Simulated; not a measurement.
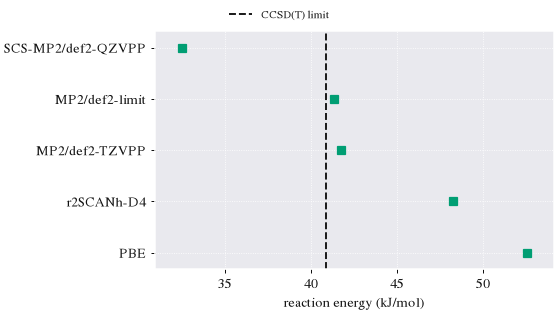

Electronic reaction energy of CH₆NPSi (P[SiH]1CN1) + AsH₃O (O[AsH2]) → AsPH₄O (PO[AsH2]) + CH₅NSi (C1N[SiH2]1) (SMILES in brackets) at several levels (functionals in def2-TZVPP unless a basis is named), isolated molecules at PBE0-D4 triple-zeta geometries, minima by their frequencies, no zero-point or thermal terms. The line is frozen-core CCSD(T) at the basis limit (MP2 extrapolated from triple and quadruple zeta, plus CCSD(T) less MP2 in a smaller set). No dispersion term is added to PBE. The distance of SCS-MP2/def2-QZVPP and MP2/def2-TZVPP to the limit includes basis error.

**What range do the values span, the line included?**

From 32.5 kJ/mol (SCS-MP2/def2-QZVPP) to 52.5 kJ/mol (PBE).

**Which level comes closest to the line (CCSD(T) limit), and which misses most?**

Closest MP2/def2-limit (41.4 kJ/mol), against 40.9 kJ/mol; farthest PBE (52.5 kJ/mol).

Caveats: no scalar relativity up to krypton; outer-core shells are correlated without core-valence functions, which makes the correlated values less sure.
